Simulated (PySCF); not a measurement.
CH₄GeO: geometry relaxation (part 1 of 2)

The run: geometry relaxation of CH₄GeO, SMILES O=[CH][GeH3]. Method and program: RKS PBE0-D4/def2-TZVP, density fitting (PySCF 2.14.0).

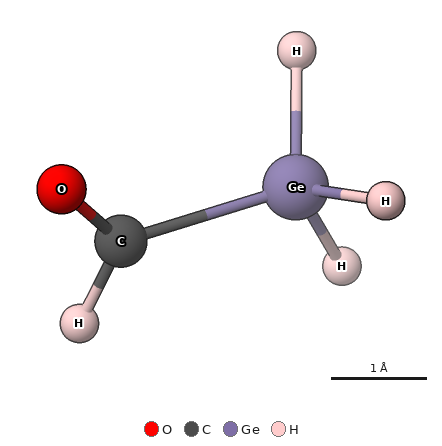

**Figure 1.** The starting structure (ball-and-stick view, seen at a tilt). Sticks mark near contacts. Bond lengths as drawn: C–Ge 2.00 Å, C–H 1.11 Å, C–O 1.20 Å and Ge–H 1.49 to 1.50 Å.

The input:
```python
import json, numpy as np
from pyscf import gto, scf, dft, mp, cc
EV, BOHR = 27.211386245988, 0.529177210903
mol = gto.M(atom="""
O -0.194610 -1.806530 1.065940
C -0.457300 -1.103770 0.133100
Ge 0.296700 0.734380 -0.094930
H -1.148020 -1.464680 -0.658490
H -0.269070 1.382090 -1.319310
H -0.009090 1.580370 1.093280
H 1.781390 0.678130 -0.219580
""", basis="def2-tzvp", charge=0, spin=0, max_memory=4335, verbose=0)
def mean_field(mol, dm=None):
    mf = dft.RKS(mol, xc="pbe0").density_fit()
    mf.conv_tol = 1e-9; mf.grids.level = 4
    mf.kernel(dm0=dm)
    if not mf.converged: mf = mf.newton().run(mf.mo_coeff, mf.mo_occ)
    assert mf.converged
    return mf
def d4(mol):
    from pyscf.dispersion.dftd4 import DFTD4Dispersion
    real = gto.M(atom=[(mol.atom_pure_symbol(i), mol.atom_coord(i)) for i in range(7)], unit='B', charge=mol.charge, spin=None, basis='def2-svp', verbose=0)
    r = DFTD4Dispersion(real, xc="pbe0", atm=True).get_dispersion(grad=True); return r["energy"], r["gradient"]
def energy_and_gradient(mol, dm=None):
    mf = mean_field(mol, dm); e, g = d4(mol)
    return mf, (mf.e_tot + e) * EV, (mf.nuc_grad_method().kernel()[:7] + g) * EV / BOHR
out = {}
# rational-function steps on a BFGS-updated Hessian; the first Hessian (eV/A^2) comes from GFN2-xTB
H = np.load("h0.npy"); x = mol.atom_coords(unit="A").ravel(); dm = old = None; trust = 0.2; steps = []
for it in range(90):
    mol.set_geom_(x.reshape(-1, 3), unit="A"); mf, e, g = energy_and_gradient(mol, dm); g = g.ravel(); dm = mf.make_rdm1()
    print(f"relax step {it + 1}: E = {e:.6f} eV, largest force component {abs(g).max():.4f} eV/A", flush=True); steps.append([e, x.reshape(-1, 3).tolist(), (-g).reshape(-1, 3).tolist()])
    if abs(g).max() < 0.008: out['converged'] = True; break
    if old is not None:
        s, z = x - old[0], g - old[1]
        if s @ z > 1e-8: H = H + np.outer(z, z) / (s @ z) - np.outer(H @ s, H @ s) / (s @ H @ s)
        trust = max(0.03, trust / 2) if e > old[2] + 1e-4 else min(0.35, trust * 1.3)
    w, V = np.linalg.eigh(H); w = np.maximum(abs(w), 0.08); f = V.T @ g; M = np.diag(np.append(w, 0.0)); M[-1, :-1] = M[:-1, -1] = f
    dx = V @ (-f / (w - np.linalg.eigvalsh(M)[0])); big = np.linalg.norm(dx.reshape(-1, 3), axis=1).max(); dx *= min(1, trust / big)
    old = (x, g, e); x = x + dx
out.update(energy=e, forces=steps[-1][2], positions=steps[-1][1], steps=steps)
out['s2'] = mf.spin_square()[0]; out['nelec'] = mol.nelec
print(f"Total energy {out['energy']:.6f} eV, <S^2> {out['s2']:.4f}")
json.dump(out, open("out.json", "w"), default=float)
```

Machine: 2 threads of Oxide Virtual Turin-like, 27 GiB of memory available, shared host.

Launched with:
```bash
OMP_NUM_THREADS=2 python run.py
```

Log:
```
relax step 1: E = -59656.919867 eV, largest force component 0.8428 eV/A
relax step 2: E = -59656.979916 eV, largest force component 0.2042 eV/A
relax step 3: E = -59656.984031 eV, largest force component 0.0212 eV/A
relax step 4: E = -59656.984234 eV, largest force component 0.0604 eV/A
relax step 5: E = -59656.984488 eV, largest force component 0.0451 eV/A
relax step 6: E = -59656.984972 eV, largest force component 0.0260 eV/A
relax step 7: E = -59656.985299 eV, largest force component 0.2240 eV/A
relax step 8: E = -59656.986371 eV, largest force component 0.0910 eV/A
relax step 9: E = -59656.987100 eV, largest force component 0.1569 eV/A
relax step 10: E = -59656.987563 eV, largest force component 0.0959 eV/A
relax step 11: E = -59656.987833 eV, largest force component 0.1367 eV/A
relax step 12: E = -59656.988584 eV, largest force component 0.4976 eV/A
relax step 13: E = -59656.990213 eV, largest force component 0.1044 eV/A
relax step 14: E = -59656.990436 eV, largest force component 0.0883 eV/A
relax step 15: E = -59656.991974 eV, largest force component 0.1707 eV/A
relax step 16: E = -59656.992386 eV, largest force component 0.1518 eV/A
relax step 17: E = -59656.993577 eV, largest force component 0.1382 eV/A
relax step 18: E = -59656.993753 eV, largest force component 0.1128 eV/A
relax step 19: E = -59656.994818 eV, largest force component 0.1731 eV/A
relax step 20: E = -59656.994944 eV, largest force component 0.0708 eV/A
relax step 21: E = -59656.995816 eV, largest force component 0.0650 eV/A
relax step 22: E = -59656.996174 eV, largest force component 0.0827 eV/A
relax step 23: E = -59656.996496 eV, largest force component 0.0646 eV/A
relax step 24: E = -59656.996710 eV, largest force component 0.0439 eV/A
relax step 25: E = -59656.996959 eV, largest force component 0.0408 eV/A
relax step 26: E = -59656.997038 eV, largest force component 0.0355 eV/A
relax step 27: E = -59656.997080 eV, largest force component 0.0294 eV/A
relax step 28: E = -59656.997114 eV, largest force component 0.0167 eV/A
relax step 29: E = -59656.997125 eV, largest force component 0.0070 eV/A
```

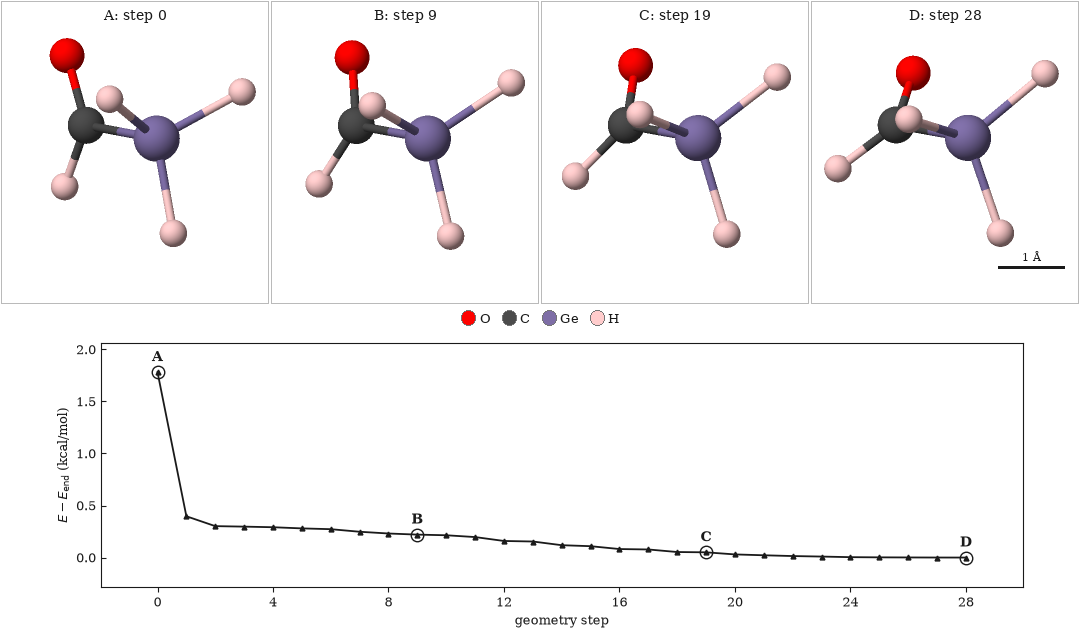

**Figure 2.** Frames of the relaxation (ball-and-stick view, seen at a tilt) above the curves, on which the letters mark them (the first geometry is step 0 here and step 1 in the log).

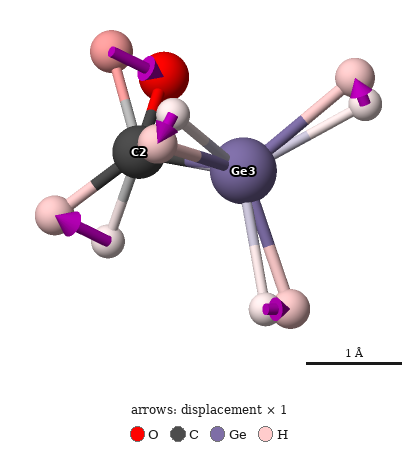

**Figure 3.** Start (faint) and end (solid) with the displacements as pink arrows, at true length (ball-and-stick view, seen at a tilt). The two geometries are laid on each other by the best rigid fit. After 28 geometry steps the energy has fallen by 1.78 kcal/mol. The largest force component goes from 0.84 to 0.007 eV/Å. The largest move after the best rigid fit is that of H4, 0.75 Å. By element the largest moves are H 0.75 Å, O 0.72 Å, Ge 0.02 Å, C 0.02 Å. Distances before and after: Ge3–H7 1.491 → 1.538 Å, Ge3–H5 1.496 → 1.538 Å, Ge3–H6 1.490 → 1.531 Å, C2–Ge3 2.000 → 2.006 Å. Among the angles that change: H6–Ge3–H7 107.0° → 111.1°, C2–Ge3–H7 110.5° → 108.4°. (Atoms are counted from 1 in the order of the input.)

```
Total energy -59656.997125 eV, <S^2> 0.0000
```

Trajectory as extended XYZ (Å, eV, eV/Å), 29 frames, from step=1 to step=29:
```
7
Properties=species:S:1:pos:R:3:forces:R:3 step=1 energy=-59656.91987
O    -0.1946   -1.8065    1.0659    0.0576  -0.0454   0.1270
C    -0.4573   -1.1038    0.1331   -0.0313   0.0210  -0.0659
Ge    0.2967    0.7344   -0.0949   -0.1383  -0.3652   0.0621
H    -1.1480   -1.4647   -0.6585   -0.0901  -0.0786  -0.0819
H    -0.2691    1.3821   -1.3193   -0.3542   0.2557  -0.6591
H    -0.0091    1.5804    1.0933   -0.2867   0.3917   0.7246
H     1.7814    0.6781   -0.2196    0.8428  -0.1793  -0.1066
7
Properties=species:S:1:pos:R:3:forces:R:3 step=2 energy=-59656.97992
O    -0.1844   -1.7771    1.0746   -0.0261   0.0632  -0.0850
C    -0.4595   -1.0969    0.1248    0.0317  -0.0640   0.0966
Ge    0.3027    0.7516   -0.0990    0.0441   0.1205  -0.0249
H    -1.1507   -1.4890   -0.6583    0.0166   0.0263   0.0026
H    -0.2963    1.4086   -1.3688    0.0900  -0.0680   0.1722
H    -0.0513    1.5762    1.1599    0.0477  -0.1023  -0.1732
H     1.8384    0.6263   -0.2326   -0.2042   0.0241   0.0118
7
Properties=species:S:1:pos:R:3:forces:R:3 step=3 energy=-59656.98403
O    -0.1939   -1.7715    1.0876   -0.0067   0.0168  -0.0177
C    -0.4564   -1.0978    0.1310   -0.0018  -0.0182   0.0087
Ge    0.2997    0.7502   -0.1000    0.0127   0.0212  -0.0030
H    -1.1341   -1.4939   -0.6618    0.0082   0.0016   0.0085
H    -0.2971    1.4035   -1.3589    0.0047  -0.0072   0.0156
H    -0.0458    1.5753    1.1472    0.0029  -0.0126  -0.0134
H     1.8243    0.6315   -0.2422   -0.0202  -0.0017   0.0015
7
Properties=species:S:1:pos:R:3:forces:R:3 step=4 energy=-59656.98423
O    -0.2134   -1.7598    1.1005   -0.0220   0.0368  -0.0604
C    -0.4567   -1.0975    0.1303    0.0047  -0.0381   0.0379
Ge    0.2984    0.7510   -0.0996    0.0028  -0.0059   0.0028
H    -1.1134   -1.5052   -0.6749    0.0175   0.0026   0.0221
H    -0.3049    1.4099   -1.3509   -0.0044   0.0031  -0.0023
H    -0.0358    1.5681    1.1542    0.0000   0.0012   0.0015
H     1.8204    0.6283   -0.2544    0.0013   0.0000  -0.0014
7
Properties=species:S:1:pos:R:3:forces:R:3 step=5 energy=-59656.98449
O    -0.2312   -1.7534    1.1069   -0.0190   0.0241  -0.0450
C    -0.4571   -1.0977    0.1283    0.0061  -0.0220   0.0278
Ge    0.2981    0.7514   -0.0975   -0.0087  -0.0217   0.0051
H    -1.0960   -1.5121   -0.6874    0.0137  -0.0001   0.0170
H    -0.3180    1.4194   -1.3368   -0.0077   0.0087  -0.0124
H    -0.0198    1.5584    1.1659    0.0001   0.0092   0.0116
H     1.8169    0.6254   -0.2720    0.0155   0.0016  -0.0039
7
Properties=species:S:1:pos:R:3:forces:R:3 step=6 energy=-59656.98497
O    -0.2553   -1.7453    1.1159   -0.0104   0.0023  -0.0090
C    -0.4573   -1.0982    0.1269    0.0062   0.0045   0.0052
Ge    0.2979    0.7515   -0.0952   -0.0169  -0.0260   0.0027
H    -1.0724   -1.5215   -0.7017    0.0059  -0.0039   0.0033
H    -0.3388    1.4315   -1.3175   -0.0054   0.0081  -0.0116
H     0.0056    1.5467    1.1813    0.0025   0.0114   0.0150
H     1.8127    0.6227   -0.3006    0.0180   0.0033  -0.0054
7
Properties=species:S:1:pos:R:3:forces:R:3 step=7 energy=-59656.98530
O    -0.2978   -1.7272    1.1379   -0.0573   0.1111  -0.2240
C    -0.4578   -1.0981    0.1266    0.0104  -0.1094   0.1321
Ge    0.2971    0.7520   -0.0928   -0.0202  -0.0394   0.0069
H    -1.0307   -1.5396   -0.7267    0.0526   0.0123   0.0903
H    -0.3607    1.4431   -1.2975   -0.0058   0.0089  -0.0114
H     0.0342    1.5351    1.1973    0.0047   0.0112   0.0127
H     1.8070    0.6189   -0.3330    0.0154   0.0053  -0.0064
7
Properties=species:S:1:pos:R:3:forces:R:3 step=8 energy=-59656.98637
O    -0.3081   -1.7233    1.1430   -0.0286   0.0482  -0.0910
C    -0.4573   -1.0980    0.1298    0.0067  -0.0475   0.0523
Ge    0.2960    0.7520   -0.0925    0.0080  -0.0070   0.0008
H    -1.0186   -1.5443   -0.7263    0.0253   0.0054   0.0379
H    -0.3881    1.4519   -1.2793    0.0039  -0.0015   0.0108
H     0.0673    1.5288    1.2097    0.0075  -0.0040  -0.0114
H     1.8017    0.6186   -0.3720   -0.0231   0.0065   0.0006
7
Properties=species:S:1:pos:R:3:forces:R:3 step=9 energy=-59656.98710
O    -0.3497   -1.7083    1.1689   -0.0255   0.1051  -0.1569
C    -0.4540   -1.0989    0.1394   -0.0069  -0.1249   0.0924
Ge    0.2931    0.7506   -0.0921    0.0594   0.0645  -0.0132
H    -0.9716   -1.5638   -0.7355    0.0369   0.0195   0.0597
H    -0.4216    1.4503   -1.2634    0.0039  -0.0181   0.0371
H     0.1079    1.5339    1.2148   -0.0040  -0.0310  -0.0313
H     1.7929    0.6303   -0.4213   -0.0639  -0.0149   0.0121
7
Properties=species:S:1:pos:R:3:forces:R:3 step=10 energy=-59656.98756
O    -0.3388   -1.7136    1.1568   -0.0066   0.0015   0.0204
C    -0.4456   -1.1032    0.1309   -0.0238  -0.0315  -0.0500
Ge    0.2869    0.7539   -0.0874    0.0325   0.0959  -0.0154
H    -0.9551   -1.5717   -0.7463    0.0301   0.0265   0.0333
H    -0.4516    1.4715   -1.2367    0.0340  -0.0418   0.0704
H     0.1200    1.5152    1.2376    0.0040  -0.0489  -0.0696
H     1.7816    0.6384   -0.4427   -0.0703  -0.0016   0.0107
```

The PBE0-D4/def2-TZVP relaxation behind this (7 atoms in its input) needed 6.6 min of wall time on 2 threads of virtual AMD Turin. The machine was shared with other jobs.
